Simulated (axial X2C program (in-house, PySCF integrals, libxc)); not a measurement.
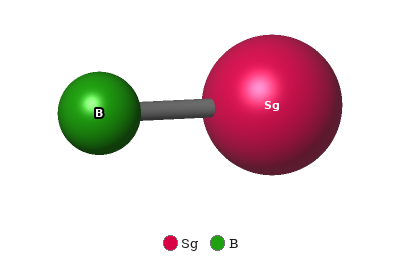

Fig. 1: The molecule at the reference distance of 2.063 Å.

Run report: SgB⁻, relativistic diatomic calculation

SgB⁻, single determinant with M_S = 2 and |Λ| = 1. Level asked for: HF, spin-free X2C-1e, Sg dyall-acv3z, B dyall-av3z (cores contracted) (axial X2C program (in-house, PySCF integrals, libxc)).

## What the run reported

- outcome: not converged in a step after the SCF shown
- largest ⟨S²⟩ along the curve: 6.86
- hardware: 1 thread of Arm Neoverse V1, 24 GiB of memory available, shared host
- wall time: 1.8 s
- peak memory: 0.74 GiB

## Diagnosis

The SCF whose log is shown converged, but a later step did not. The run therefore gave no full result. Hartree–Fock lacks correlation, so it usually binds too weakly. ⟨S²⟩ reaches 6.86 where a pure state of this multiplicity has 6.00, so the determinant is spin-contaminated.

## Input
```
{"zs": [106, 5], "q": -1, "bas": ["dyall-acv3z", "dyall-av3z"], "levels": ["PBE0", "HF", "PBE"], "cc": true, "r0": 2.28, "thr": -1.0, "nmax": 90, "npts": 10, "nst": 2, "ntry": 6}
```

The line is the task of a batch: nuclear charges, charge, bases, the levels to run, a first guess of the distance and further settings. This report covers HF without spin-orbit coupling. The log is that of the reference distance 2.063 Å.

Launched within a batch (the task file carries these settings):
```bash
python <driver script> task.json out
```

## Output
```
spin-free X2C-1e  HF
basis functions 289  fitting functions 1308  grid points 5078
iter        total energy     max residual
   1     -40545.892482678     1.94e+00
   2     -40545.947777493     1.43e-02
   3     -40545.954650894     1.48e-01
   4     -40545.960880930     1.55e-01
   5     -40545.962639188     4.75e-02
   6     -40545.963941421     6.63e-02
   7     -40545.964307139     4.16e-02
   8     -40545.964623749     9.44e-03
   9     -40545.964735823     1.76e-02
  10     -40545.964815840     1.06e-02
  11     -40545.964832748     8.58e-04
  12     -40545.964838021     1.84e-03
  13     -40545.964838870     5.73e-04
  14     -40545.964839054     6.23e-05
  15     -40545.964839108     1.51e-04
  16     -40545.964839130     8.57e-05
  17     -40545.964839137     7.85e-06
  18     -40545.964839138     1.24e-05
  19     -40545.964839138     5.70e-06
  20     -40545.964839138     4.15e-07
converged
one-electron -55031.41129438  Coulomb 14982.25282836  exact exchange -632.75592318  xc functional 0.00000000  nuclear repulsion 135.94955007
correlated 10  virtual 370  natural virtual 90  E(MP2) -0.208508518  MP2 remainder -0.013217187
iter   CCSD correlation   residual
   1     -0.206269330   1.88e-01
   2     -0.218956227   1.10e-01
   3     -0.227920468   7.01e-02
   4     -0.230716381   3.69e-02
   5     -0.232457368   1.91e-02
   6     -0.232930932   9.93e-03
   7     -0.233041690   4.52e-03
   8     -0.233115480   2.47e-03
   9     -0.233094912   1.44e-03
  10     -0.233123106   7.47e-04
  11     -0.233112330   3.49e-04
  12     -0.233118234   1.67e-04
  13     -0.233117452   8.13e-05
  14     -0.233116592   3.55e-05
  15     -0.233116043   1.93e-05
  16     -0.233115655   1.01e-05
  17     -0.233115433   5.57e-06
  18     -0.233115393   3.42e-06
  19     -0.233115338   2.06e-06
  20     -0.233115369   1.14e-06
  21     -0.233115369   5.97e-07
(T) -0.017341417251925784  T1 0.1267  D1 0.2392  max T2 0.082
```

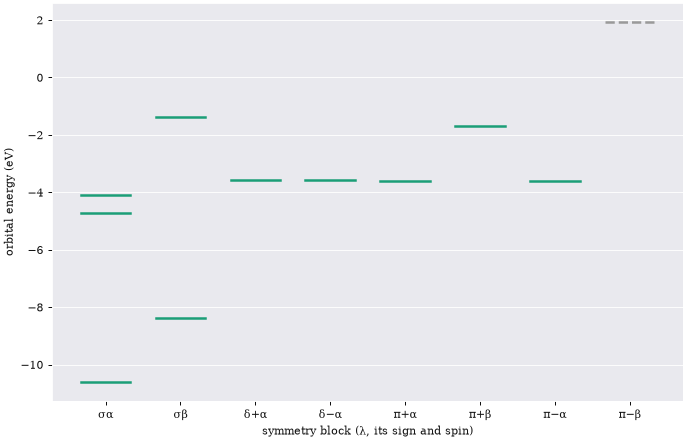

Fig. 2: Orbital energies near the frontier at 2.06 Å, filled (solid) and empty (dashed); a label such as π−α means λ = −1 and α spin. The highest filled orbital (σβ; 41 % Sg p, 35 % Sg s) lies at −1.38 eV, the lowest empty one (π−β; 100 % Sg p) at 1.95 eV.
